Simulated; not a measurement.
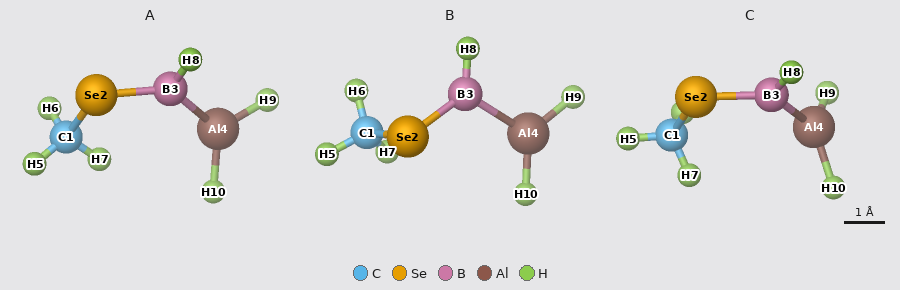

3 geometries from one relaxation of CH6AlBSe, in shuffled order. Style: ball-and-stick. Shown at a tilt.

The run was meant to prepare an end point of a later path (torsion) calculation, from a guessed geometry; whether the relaxed structure still is that end point isn't judged here.

Method: RKS BLYP-D4/def2-SVP. Set-up: no spin polarisation; force threshold 0.015 eV/Å; at most 40 steps.

Q: Put them in the order of the run, from the start to the converged end.

A: B, A, C. They are steps 0, 8, 31, at +36.4 kcal/mol, +1.90 kcal/mol relative to the last. After 29 accepted moves (31 points after the start) the energy has fallen by 36.4 kcal/mol. Largest force component: 2.7 eV/Å at the start, 0.0064 eV/Å at the end. The line search rejected the trial steps at points 19, 25 of the run, counted from 0. The atom that moves furthest after the best rigid fit is H8 (1.57 Å). By element the largest moves are H 1.57 Å, Se 1.06 Å, B 0.49 Å, Al 0.41 Å, C 0.28 Å. Near-neighbour distances that change, for instance: C1–Se2 1.881 → 2.002 Å, Se2–B3 1.994 → 1.914 Å, B3–H8 1.151 → 1.217 Å, Al4–H10 1.539 → 1.604 Å. Bond angles that change, for instance: Se2–B3–H8 123.3° → 109.9°, C1–Se2–B3 90.9° → 103.4°, Al4–B3–H8 117.0° → 124.8°. Among other motions, groups turn about Se2–B3 by about 90°, B3–Al4 by about 90°. Cost: 70 s on 2 threads of Intel(R) Xeon(R) Platinum 8259CL CPU @ 2.50GHz (Skylake/Cascade Lake), with other jobs on the host, peak memory 0.17 GiB.
